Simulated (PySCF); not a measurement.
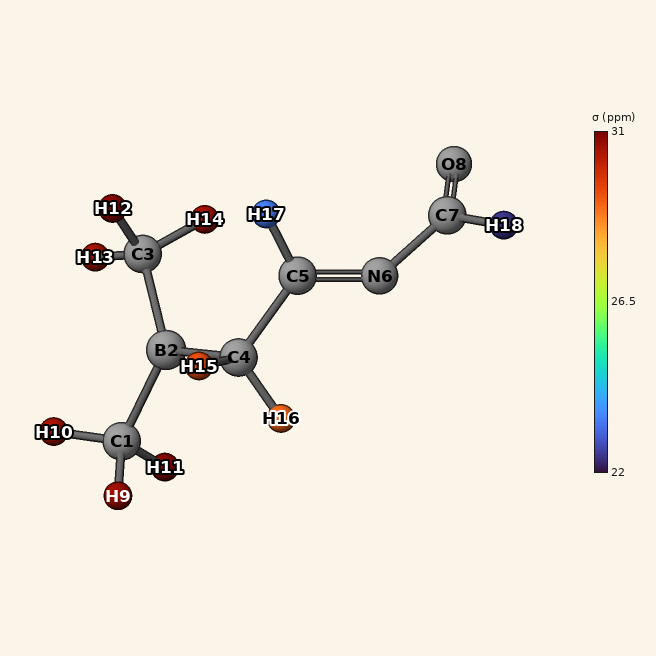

Atoms are coloured by their isotropic NMR shieldings (H only, the others grey). Computed geometry: GFN2-xTB optimisation. No frequency run is at hand to confirm it as a minimum. Properties computed with GIAO PBE0/pcSseg-1 NMR shielding, non-relativistic, gas phase (PySCF 2.14.0).

List the isotropic NMR shieldings of the H atoms.

```tsv
atom	σ (ppm)
H9	30.60
H10	30.46
H11	30.86
H12	30.84
H13	30.49
H14	30.48
H15	29.36
H16	29.00
H17	23.42
H18	22.47
```

The geometry is semi-empirical. Around B such bond lengths and angles can be off by a tenth of an ångström or more and by several degrees, and values that hang on the shape move with them.

Time and hardware: the PBE0/pcSseg-1 NMR shielding run behind this (18 atoms in its input) needed 39 s of wall time on one thread of Arm Neoverse V1, with a peak memory of 0.98 GiB. The host was shared with other jobs, which can slow a run.
